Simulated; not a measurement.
# The band structure of 1T-ZrSe₂ monolayer in an electric field

1T-ZrSe₂ monolayer; a = 3.698 Å in the plane. Calculated with the PBEsol functional (a plane-wave cutoff of 420 eV and 12 × 12 × 1 k-points). The field stands at right angles to the layer. Each panel has its zero at its own valence-band top.

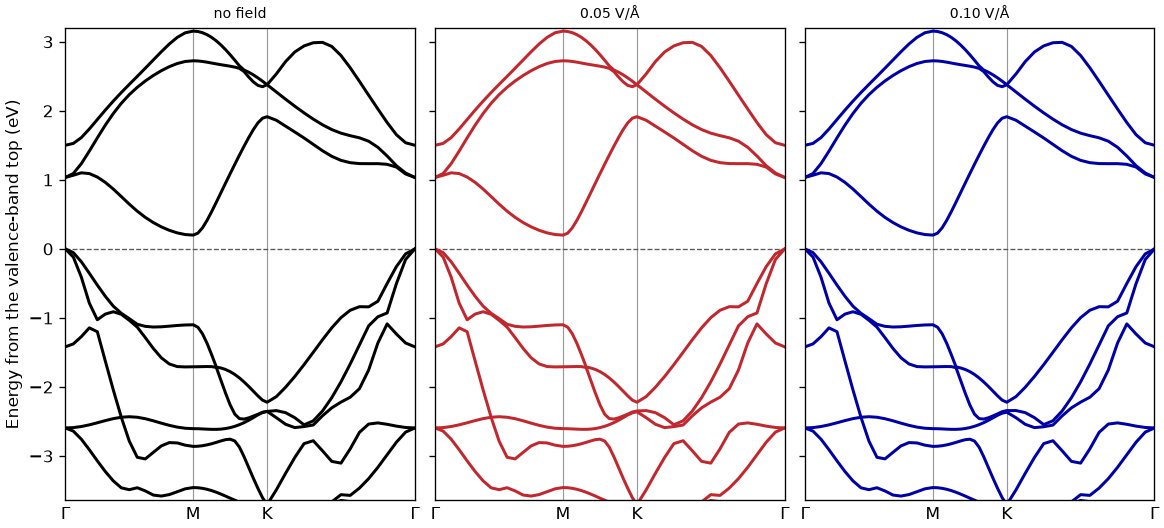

```
   field  gap on the path (eV)  smallest vertical gap (eV)  valence top  conduction bottom
no field                  0.20                        1.04            Γ                  M
0.05 V/Å                  0.20                        1.04            Γ                  M
0.10 V/Å                  0.20                        1.04            Γ                  M
```

The gap on this path changes by less than 0.01 eV. PBEsol as a rule gives too small a gap, so the measured one is probably larger. The run leaves out spin–orbit coupling, which splits some of these bands by up to a few tenths of an eV.

Measured cost of the runs behind these results (PBEsol-D3(BJ), ZrSe2, 3 atoms, k-mesh 12×12×1, cutoff 420 eV), all on 2 threads of Arm Neoverse N1, shared host:

| run | runs | wall time |
| --- | --- | --- |
| SCF, bands and DOS | 1 | 42 s |
| SCF and bands | 2 | 25 s each |
